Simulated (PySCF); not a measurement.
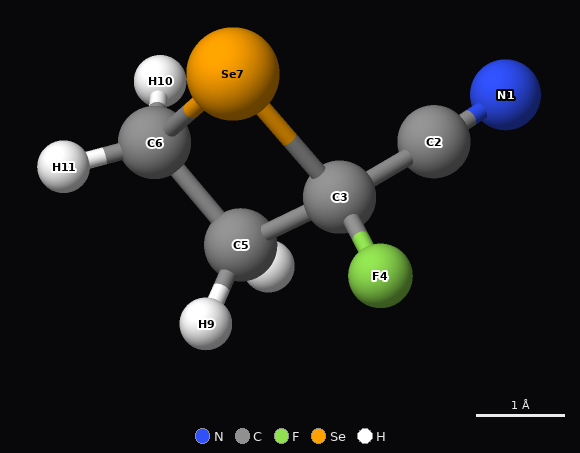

C4H4FNSe, before the relaxation. Style: ball-and-stick. Shown at a tilt.

The start comes from GFN2-xTB.

Theory: PBE0-D3(BJ)/def2-SVP geometry optimisation, gas phase (PySCF).

```xyz
11

N     2.2727    1.8503    0.2347
C     1.6710    0.8810    0.3132
C     0.8521   -0.2958    0.4048
F     1.6073   -1.4153    0.5877
C    -0.2044   -0.4333   -0.6979
C    -1.4145    0.1312    0.0469
Se   -0.5637   -0.0533    1.8396
H     0.0502    0.0911   -1.6202
H    -0.3296   -1.4938   -0.9191
H    -1.6020    1.1831   -0.1647
H    -2.3335   -0.4425   -0.0511
```

Predict the outcome.

Answer. The largest move after the best rigid fit is that of Se7, 0.053 Å. By element the largest moves are Se 0.053 Å, F 0.051 Å, H 0.051 Å, N 0.049 Å, C 0.023 Å. Among the contacts that change: C3–Se7 2.030 → 1.990 Å, C2–C3 1.437 → 1.461 Å, C6–Se7 1.993 → 1.974 Å, N1–C2 1.144 → 1.158 Å. Among the angles between lasting bonds that change: F4–C3–Se7 112.9° → 115.4°, C2–C3–F4 111.4° → 109.2°, C3–C5–H9 108.2° → 106.0°. After 10 geometry steps the energy has fallen by 1.39 kcal/mol. The largest force component goes from 1.6 to 0.014 eV/Å.

History of the run:

```csv
step,"E − E(0), kcal/mol","largest force component, eV/Å"
0,0.00,1.5673
1,0.16,1.1158
2,-1.06,0.3051
3,-1.28,0.0902
4,-1.32,0.0794
5,-1.34,0.0696
6,-1.35,0.0408
7,-1.37,0.0309
8,-1.38,0.0307
9,-1.39,0.0243
10,-1.39,0.0139
```

The structure at the end:

```xyz
11

N     2.3219    1.8533    0.2323
C     1.6753    0.8979    0.3275
C     0.8405   -0.2979    0.4210
F     1.6360   -1.3866    0.5563
C    -0.2123   -0.4285   -0.6875
C    -1.4317    0.1349    0.0455
Se   -0.5722   -0.0946    1.8076
H     0.0534    0.0648   -1.6349
H    -0.3267   -1.5066   -0.8703
H    -1.6160    1.1989   -0.1522
H    -2.3631   -0.4330   -0.0714
```

After the run, drawn alike:

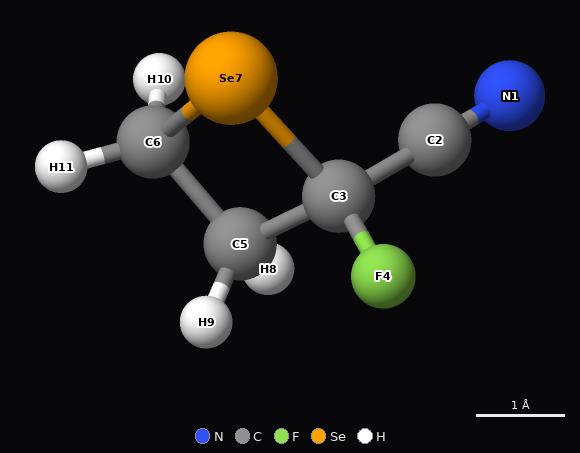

Time and hardware: the PBE0-D3(BJ)/def2-SVP geometry optimisation behind this (11 atoms in its input) took 2 min of wall time on one thread (processor not recorded).
